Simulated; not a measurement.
# What other settings do to the phonons of Li(110) slab, 5 layers

Which inputs matter for the phonons of Li(110) slab, 5 layers, and which break the run?

Program: an electronic-structure code. Level of theory: DFT PBEsol, scalar-relativistic, plane waves, PAW; PAW set soft_1. Results are calculated unless marked as measured.

### 1. Starting point

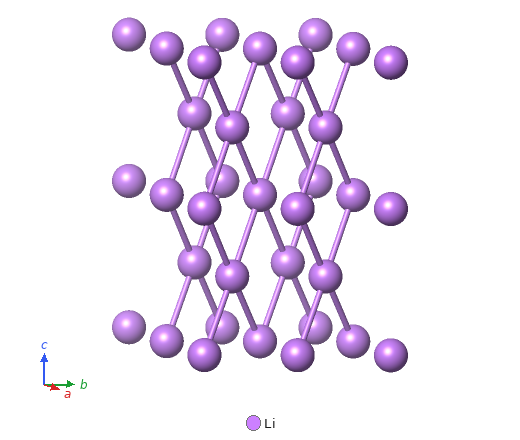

The starting structure, seen slightly off an axis (lithium purple). 2×2×1 cells are drawn. Bonds to atoms that aren't drawn are left out. Some periodic images of atoms are drawn too.

The cell holds 5 atoms: 5 Li. Cell: a = 3.026 Å, b = 3.026 Å, c = 43.542 Å, α = 90.0°, β = 90.0°, γ = 65.5°. Vacuum lies along c.

### 2. Linear response at the zone centre

The cell comes from relaxations at this level that are not shown. The zone centre comes first: it holds the modes that light can see, as far as symmetry allows. No field response is asked, since the mesh shows no gap.

Input file input.yaml:

```yaml
crystal:
  lattice:
    - [1.6378411399, 2.5445227772, 0.0]
    - [-1.6378411399, 2.5445227772, 0.0]
    - [0.0, 0.0, 43.542428472]
  atoms:
    - { symbol: Li, position: [0.0, 0.0, 0.1521231316] }
    - { symbol: Li, position: [0.5, 0.5, 0.2063741612] }
    - { symbol: Li, position: [0.0, 0.0, 0.2626313093] }
    - { symbol: Li, position: [0.5, 0.5, 0.3188884574] }
    - { symbol: Li, position: [0.0, 0.0, 0.373139487] }
  periodic: [true, true, false]
kpoints:
  mp_grid: { grid: [12, 12, 1] }
hamiltonian:
  xc: pbesol
  pseudopotentials: { kind: paw, paw: { folder: soft_1 }, xc_functional: pbe }
scf:
  occupations: { method: methfessel_paxton, width: 0.2 }
output:
  eigenvalues: true
phonons:
  method: dfpt
```

On the command line:

```
$ dft run input.yaml --threads 8 --pin off --max-ram 16384MiB --backend cpu --events-out ev --progress --plain --runs-dir out
```

Numbers of over 12 decimals in the logs are rounded to 6 here.

Output:

```text
Warning: crystal.symmetry: narrowed to the stabiliser of the run's FFT grids — unitary ops 8 → 4. A phonons.method: dfpt run fills in the rows of the dynamical matrix that it does not solve by its symmetry operations, which is exact only for operations that map its FFT grids onto themselves: filled in by any other, the frequencies could depend on the order in which like atoms are typed, or, by more than the grids' own error, on where the crystal sits among the grids' points. Excluded: 4 operations. The run can therefore solve more perturbations, solve them on more k-points, or both, and cost more. [rest of the remark cut]
Engine: dft, aarch64-unknown-linux-gnu
Pseudopotentials: kind: paw
Pseudopotential: Li, paw, valence charge 3, recommended cutoff 420 eV (normal), soft_1/Li.paw
Functional definition: PBEsol
  exchange = pbesol_x
  correlation = pbesol_c
Crystal: 5 atoms, lattice volume = 362.928 Å³
Basis set: ecut = 420 eV, 7045 PW (Γ), exchange–correlation on 48×48×600 points (8 copies of the dense FFT grid, shifted against one another)
Bands: 13, of which v1, the nominal top of the filled ones, is band 8 counted from 1 (7 counted from 0)
Symmetry: 8 space group operations
k-points: 43 of 144 (irreducible under 4 space group operations)
Non-local potential: Li, projectors of the file, l = 0: 3, l = 1: 2, l = 2: 1
PAW form: soft (Blöchl's): semilocal exchange-correlation on the pseudo side does not see the compensation charge
PAW one-centre angular grid: Li, 110 points (default); XC on 64 Gauss nodes
Initial density: superposition of atomic densities (neutral atoms: chi_scale 0, normalization atom)
Initial wavefunctions: pseudopotential atomic-orbital guess
Functional: x = pbesol(κ = 0.804, μ = 0.123457), c = pbesol(β = 0.046)
SCF iter   1: F=—  HF=-1015.316957 eV  |F-HF|=—  |Δ(HF+E_count)|=         —  Δρ=7.53e-3  dr2=7.06e0  ethr=3.10e-3  ⟨swp⟩=12.2  Hψ=5817  notcnv=0
preconditioner: auto → LDOS  [metal: Δε(μ)=0.047 eV  Ē_g=4.211 eV  σ=0.200 eV  W_gap=0.19  n_scr=22 (ndim 8)  ℏωp=4.4 eV  f_vac=0.638  D(μ)=1.84/eV (n_scr^D=12)  β→1.0]
SCF iter   2: F=—  HF=-1015.871387 eV  |F-HF|=—  |Δ(HF+E_count)|=   5.54e-1  S|Δr|=    0.00e0  Δρ=1.30e-2  dr2=2.68e1  ethr=3.10e-3  ⟨swp⟩=7.5  Hψ=6616  notcnv=0  recentre
automatic band count: the SCF goes on with 18 bands, as 13 were too few: the levels above may hold too much charge
SCF iter   3: F=—  HF=-1014.545125 eV  |F-HF|=—  |Δ(HF+E_count)|=    1.33e0  S|Δr|=    0.00e0  Δρ=2.97e-3  dr2=1.12e0  ethr=3.10e-3  ⟨swp⟩=5.7  Hψ=2208  notcnv=0  defer=96
SCF iter   4: F=—  HF=-1014.455952 eV  |F-HF|=—  |Δ(HF+E_count)|=   8.92e-2  S|Δr|=    0.00e0  Δρ=1.25e-3  dr2=1.62e-1  ethr=3.10e-3  ⟨swp⟩=3.0  Hψ=1369  notcnv=0  defer=109
SCF iter   5: F=—  HF=-1014.446703 eV  |F-HF|=—  |Δ(HF+E_count)|=   9.25e-3  S|Δr|=    0.00e0  Δρ=2.26e-4  dr2=2.37e-3  ethr=1.08e-3  ⟨swp⟩=1.6  Hψ=841  notcnv=0  defer=108
SCF iter   6: F=—  HF=-1014.446390 eV  |F-HF|=—  |Δ(HF+E_count)|=   3.14e-4  S|Δr|=    0.00e0  Δρ=1.11e-4  dr2=1.37e-3  ethr=1.58e-5  ⟨swp⟩=1.7  Hψ=779  notcnv=0  defer=108
SCF iter   7: F=—  HF=-1014.446291 eV  |F-HF|=—  |Δ(HF+E_count)|=   9.92e-5  S|Δr|=    0.00e0  Δρ=3.54e-5  dr2=1.59e-4  ethr=9.10e-6  ⟨swp⟩=1.1  Hψ=669  notcnv=0  defer=108
SCF iter   8: F=—  HF=-1014.446274 eV  |F-HF|=—  |Δ(HF+E_count)|=   1.68e-5  S|Δr|=    0.00e0  Δρ=5.62e-6  dr2=5.34e-6  ethr=1.06e-6  ⟨swp⟩=1.5  Hψ=723  notcnv=0  defer=108
SCF iter   9: F=—  HF=-1014.446273 eV  |F-HF|=—  |Δ(HF+E_count)|=   4.47e-7  S|Δr|=    0.00e0  Δρ=1.67e-6  dr2=5.59e-7  ethr=3.56e-8  ⟨swp⟩=1.6  Hψ=727  notcnv=0  defer=108
SCF iter  10: F=—  HF=-1014.446264 eV  |F-HF|=—  |Δ(HF+E_count)|=   9.14e-6  S|Δr|=    0.00e0  Δρ=2.85e-7  dr2=6.57e-9  ethr=3.73e-9  ⟨swp⟩=1.5  Hψ=809  notcnv=0  defer=108
SCF iter  11: F=—  HF=-1014.446264 eV  |F-HF|=—  |Δ(HF+E_count)|=  1.48e-10  S|Δr|=    0.00e0  Δρ=3.26e-8  dr2=1.38e-11  ethr=4.38e-11  ⟨swp⟩=1.8  Hψ=745  notcnv=0  defer=108
SCF iter  12: F=-1014.446264 eV  HF=-1014.446264 eV  |F-HF|=2.00e-11  |Δ(HF+E_count)|=  9.28e-11  S|Δr|=    0.00e0  Δρ=6.37e-9  dr2=8.04e-13  ethr=1.00e-12  ⟨swp⟩=25.1  Hψ=7978  notcnv=0
SCF 1 converged in 12 iterations: F = -1014.446264 eV  dr2 = 8.04e-13
  greatest PAW one-centre occupation: 1.000 electrons in one spin orbital (limit 2), on the Li atom at site 4 (counted from 0), in its partial waves of l = 0
DFPT response loops at Γ: preconditioner auto → none (partly filled bands, converged f_vac=0.656); β = 0.50; Broyden in place of MSR1
SCF converged after 12 iterations
Stability not checked: this state was not tested for a lower state beside it, because cold or Methfessel-Paxton smearing, or corrected tetrahedra, fill the levels in a way that the test cannot read (fill_not_monotonic; see scf.lower_state_search)
Free energy (F): -1014.446264 eV
Harris-Foulkes:  -1014.446264 eV  (|F-HF|=2.00e-11)
Internal energy: -1014.447107 eV  (E = F + TS)
E sigma→0 (E₀):  -1014.446475 eV
Entropy (-TS):   0.000843 eV (0.169 meV/atom)
Fermi energy:    -3.266781 eV
--- Per-component energies (eV) ---
  E_band       = -516.675767
  E_kinetic    = 77.573759
  E_local      = -17585.935930  (includes V_loc(G=0)·N_el)
  E_nonlocal   = -98.646038
  E_hartree    = 8611.631551
  E_xc         = -39.962649
  E_vxc        = -51.802417  (∫ρ·V_xc dr)
  E_paw        = -112.658457  (= ΣΔE_a)
  E_vpaw       = -81.129422  (= ΣTr[D̂ρ^β])
  E_aug_tail   = 0.001283  (compensation charges beyond the density's cutoff)
  E_ewald      = 8133.549375
  E_smearing   = 0.000843  (= −TS)
  E_closure    = 0.000000  (closes the sum)
  Σ components = -1014.446264   (vs F -1014.446264, Δ=0.00e0)
--- Band table (eV; the first three rows and the last of 43) ---
  k-point 0: bands = [... 4 lower, -49.1898, -6.7106, -6.3331, -5.5903, -4.5904, -3.5300, -3.0046, -0.3667 (-0.3770°), ... 6 higher]
  k-point 1: bands = [... 4 lower, -49.1894, -6.6085, -6.2310, -5.4867, -4.4820, -3.4095, -2.8689, -0.2526 (-0.2615°), ... 6 higher]
  k-point 2: bands = [... 4 lower, -49.1883, -6.3018, -5.9252, -5.1777, -4.1613, -3.0541, -2.4619, 0.0631 (0.0581°), ... 6 higher]
  k-point 42: bands = [... 4 lower, -49.1771, -3.2811, -2.8435, -1.9203, -0.6298, -0.4919, -0.2619, 0.2320, ... 6 higher]
  ° read free of the cell's end (the report's vacuum.weakly_bound_levels)
--- Phonons (Γ-DFPT): 15 representative perturbations + reference, on 43 of 144 k-points (Σ response iterations 50) ---
  ASR residual: 5.531e-6 → 0.000e0 eV/Å²; symmetrization residual: 6.421e-7 eV/Å²
  The last average, over the group as it would stand without the narrowing to the FFT grids, took up to 1.829e-6 eV/Å² of the zone centre's force constants
  ASR residual per site (eV/Å²): 2.09e-6 5.36e-6 2.15e-6 5.53e-6 2.03e-6
  Γ frequencies (cm⁻¹): -55.65 -50.23 -34.73 -15.73 0.00 0.00 0.00 61.85 102.93 121.62 167.03 185.28 196.29 276.00 320.27
  non-analytic LO–TO correction: not included (Born effective charges unavailable; polar crystals: no LO–TO splitting at Γ)
```

Wall time 35 s (8 threads of Arm Neoverse V2, shared host); peak memory 1.3 GiB; 4 min of CPU time.

In the SCF lines HF is the Harris–Foulkes energy and dr2 the Hartree energy of the density residual, in eV; the loop may stop once dr2 is under the threshold and the program's other checks hold. Hψ counts applications of the Hamiltonian.

This step gave:

| Quantity | Value |
| --- | --- |
| gap on the k-mesh | 0 eV |
| sum-rule residual before enforcement | 5.53e-6 eV/Å² |
| point group | mmm |
| area per atom | 1.667 Å² |
| highest optical mode at the zone centre (no LO-TO term) | 320.3 cm⁻¹ |
| lowest optical zone-centre mode | -55.65 cm⁻¹ |

Patterns of degenerate modes are one choice out of their space. Modes at Γ (negative means imaginary):

| mode | frequency (cm⁻¹) | symmetry |
| --- | --- | --- |
| 1 | -55.6 | B2u |
| 2 | -50.2 | B3g |
| 3 | -34.7 | B2u |
| 4 | -15.7 | B3g |
| 5 | 0.0 | acoustic |
| 6 | 0.0 | acoustic |
| 7 | 0.0 | acoustic |
| 8 | 61.9 | B2g |
| 9 | 102.9 | Ag |
| 10 | 121.6 | B3u |
| 11 | 167.0 | B2g |
| 12 | 185.3 | B3u |
| 13 | 196.3 | B1u |
| 14 | 276.0 | Ag |
| 15 | 320.3 | B1u |

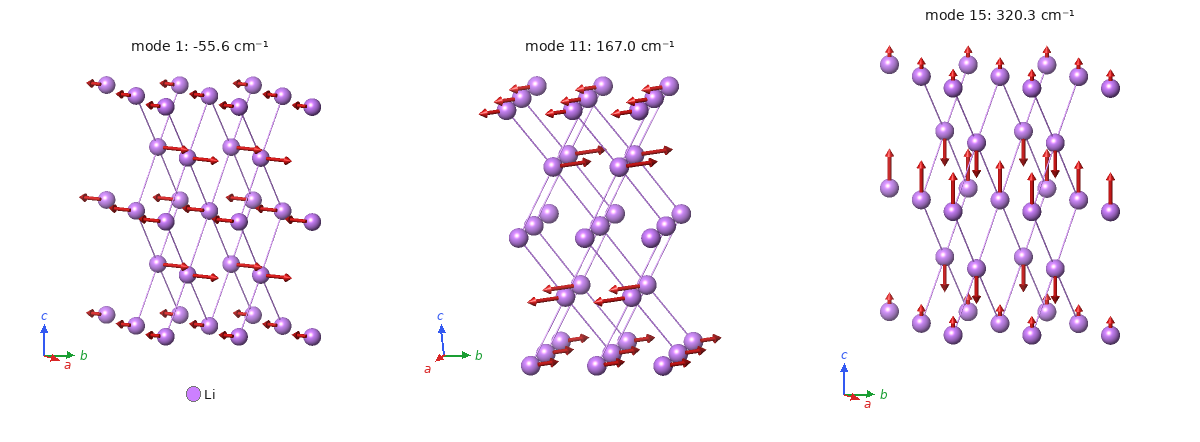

Displacement patterns of modes 1, 11 and 15 at Γ; arrows are exaggerated. Bonds to atoms that aren't drawn are left out. 2×2×1 cells are drawn. Some periodic images of atoms are drawn too.

Before it was imposed, the acoustic sum rule was missed by 5.5e-6 eV/Å². Small misses are needed for a sound result but don't prove that mesh and cutoff are converged. The lowest optical mode is imaginary, 55.6i cm⁻¹, so the energy falls along it.

### 3. The dispersion

Stability and thermal properties need the whole zone. Linear response on a 4×4×1 q mesh gives force constants as far as a supercell of that size would.

input.yaml: that of step 2 with these lines changed.

```diff
@@ -23 +23,6 @@
   method: dfpt
+  qmesh: [4, 4, 1]
+  temperatures: { t_max: 1000, t_step: 50 }
+  qpath:
+    path: [[0.0, 0.0, 0.0], [0.5, 0.5, 0.0], [0.6464212, 0.3535788, 0.0]]
+    npoints: 10
```

Output:

```text
[...]
Crystal: 5 atoms, lattice volume = 362.928 Å³
Basis set: ecut = 420 eV, 7045 PW (Γ), exchange–correlation on 48×48×600 points (8 copies of the dense FFT grid, shifted against one another)
Bands: 13, of which v1, the nominal top of the filled ones, is band 8 counted from 1 (7 counted from 0)
Symmetry: 8 space group operations
k-points: 43 of 144 (irreducible under 4 space group operations)
[...]
SCF iter   1: F=—  HF=-1015.316957 eV  |F-HF|=—  |Δ(HF+E_count)|=         —  Δρ=7.53e-3  dr2=7.06e0  ethr=3.10e-3  ⟨swp⟩=12.2  Hψ=5817  notcnv=0
[...]
SCF iter  12: F=-1014.446264 eV  HF=-1014.446264 eV  |F-HF|=2.00e-11  |Δ(HF+E_count)|=  9.28e-11  S|Δr|=    0.00e0  Δρ=6.37e-9  dr2=8.04e-13  ethr=1.00e-12  ⟨swp⟩=25.1  Hψ=7978  notcnv=0
SCF 1 converged in 12 iterations: F = -1014.446264 eV  dr2 = 8.04e-13
[...]
phonons: the bands overlap, so this run is a metal and interpolates without the dipole-dipole term. If the crystal is really an insulator or semiconductor, its LO-TO splitting is missing
NSCF: frozen V_eff on 43 k-points
[...]
DFPT response loops at q = (0, 0, 0) (fractional): preconditioner auto → none (partly filled bands, converged f_vac=0.656); β = 0.50; Broyden in place of MSR1
[...]
SCF converged after 12 iterations
[...]
Free energy (F): -1014.446264 eV
[...]
Internal energy: -1014.447107 eV  (E = F + TS)
E sigma→0 (E₀):  -1014.446475 eV
Entropy (-TS):   0.000843 eV (0.169 meV/atom)
Fermi energy:    -3.266781 eV
[...]
--- Band table (eV; the first three rows and the last of 43) ---
  k-point 0: bands = [... 4 lower, -49.1898, -6.7106, -6.3331, -5.5903, -4.5904, -3.5300, -3.0046, -0.3667 (-0.3770°), ... 6 higher]
  k-point 1: bands = [... 4 lower, -49.1894, -6.6085, -6.2310, -5.4867, -4.4820, -3.4095, -2.8689, -0.2526 (-0.2615°), ... 6 higher]
  k-point 2: bands = [... 4 lower, -49.1883, -6.3018, -5.9252, -5.1777, -4.1613, -3.0541, -2.4619, 0.0631 (0.0581°), ... 6 higher]
  k-point 42: bands = [... 4 lower, -49.1771, -3.2811, -2.8435, -1.9203, -0.6298, -0.4919, -0.2619, 0.2320, ... 6 higher]
  ° read free of the cell's end (the report's vacuum.weakly_bound_levels)
--- Phonons (Γ-DFPT): 15 representative perturbations + reference (Σ response iterations 50) ---
  ASR residual: 5.487e-6 → 0.000e0 eV/Å²; symmetrization residual: 6.427e-7 eV/Å²
[...]
ASR residual per site (eV/Å²): 2.33e-6 5.29e-6 2.21e-6 5.49e-6 2.29e-6
[...]
--- Phonons (arbitrary-q DFPT): 7 irreducible q on the 4×4×1 mesh ---
  q = [0.0000, 0.0000, 0.0000] (star 1, of the zone-centre solve; hermiticity 8.76e-7, symmetrization 3.96e-13, taken by the last average 1.25e-6): -55.65 -50.23 -34.73 -15.73 -0.00 -0.00 0.00 61.85 102.93 121.62 167.03 185.28 196.29 276.00 320.27
  q = [0.0000, 0.2500, 0.0000] (star 4, 15 solved perturbations on 144 of 144 k-point pairs: no pair is spared here; hermiticity 5.92e-7, symmetrization 3.44e-9, taken by the last average 1.69e-6): 61.28 71.06 93.52 96.24 124.85 126.85 132.53 173.94 194.95 221.72 225.73 264.60 266.91 289.61 311.30
[...]
sum rule: each row above includes the acoustic sum rule's correction from the zone centre's row sums; it moved no ω² by more than (0.46 cm⁻¹)²
  mesh force constants: q→R imaginary residual 2.97e-18; ASR residual 5.487e-6 → 0.000e0 eV/Å²; symmetrization residual 8.882e-16 eV/Å²
  interpolated dispersion: 21 rows × 15 modes
  density of states and harmonic sums: on the 24×24×1 q-mesh, interpolated from the force constants of a 4×4×1 supercell (no non-analytic term)
  largest difference from the sums on the solved wave vectors: F 1.10e-1 eV, S 1.49e-4 and C_V 3.90e-5 eV/K
  zero-point energy: 0.193647 eV/cell   skipped modes (ω ≤ 0): 39, of them read as no rigid motion or as one in doubt: 36 (1.684e-1 modes/cell left out, lowest -55.65 cm⁻¹)   left out of the sums: 1.16e-2 of the cell's modes: C_V's classical limit lies that fraction below 3 k_B per atom; for a crystal, a wire or a layer, F and S can be off by more, and a phonons.interpolated_qmesh denser along its periods is the remedy for the sampling
```

Wall time 7.9 min (8 threads); peak memory 2.2 GiB.

This step gave:

| Property | Result |
| --- | --- |
| sum-rule residual before enforcement | 5.49e-6 eV/Å² |
| lowest frequency on the path | -55.65 cm⁻¹ |
| highest frequency on the path or at a solved wavevector | 340 cm⁻¹ |
| lowest mode on the q mesh (acoustic modes at Γ apart) | -55.65 cm⁻¹ |

Frequencies (cm⁻¹) solved at each irreducible wavevector; negative means imaginary. Frequencies by wavevector, by row:

| q in reciprocal lattice units | star | mode 1 | mode 2 | mode 3 | mode 4 | mode 13 | mode 14 | mode 15 |
| --- | --- | --- | --- | --- | --- | --- | --- | --- |
| 0 0 0 | 1 | -55.6 | -50.2 | -34.7 | -15.7 | 196.3 | 276 | 320.3 |
| 0 0.25 0 | 4 | 61.3 | 71.1 | 93.5 | 96.2 | 266.9 | 289.6 | 311.3 |
| 0 -0.5 0 | 2 | 91.8 | 107.7 | 127.7 | 134.2 | 315.3 | 323.2 | 324.8 |
| 0.25 0.25 0 | 2 | -20.3 | 96.5 | 128 | 147.2 | 254.2 | 286 | 321.9 |
| 0.25 -0.5 0 | 4 | 92.3 | 120.4 | 143.6 | 196.9 | 304.5 | 314.5 | 319.6 |
| 0.25 -0.25 0 | 2 | 121.5 | 132.9 | 185 | 198.7 | 291.7 | 309.4 | 313.8 |
| -0.5 -0.5 0 | 1 | -36.3 | 88.2 | 180.4 | 200.9 | 327.5 | 327.7 | 339.9 |

Symmetry leaves 7 wavevectors to solve. The lowest mode among them, the acoustic zeros apart, lies at Γ and is imaginary, 55.6i cm⁻¹, so the energy falls along it.

(Part 1 of 2 ends here.)

[Logs are printed without paths, hosts, clocks, repeated set-up lines and the standing remarks that a program may print on its own settings, such as how far it seeks lower states.]

[Hosts, paths, dates, database ids (printed as entryN), source tags and the programs' standing remarks are cut or masked in the printed files.]
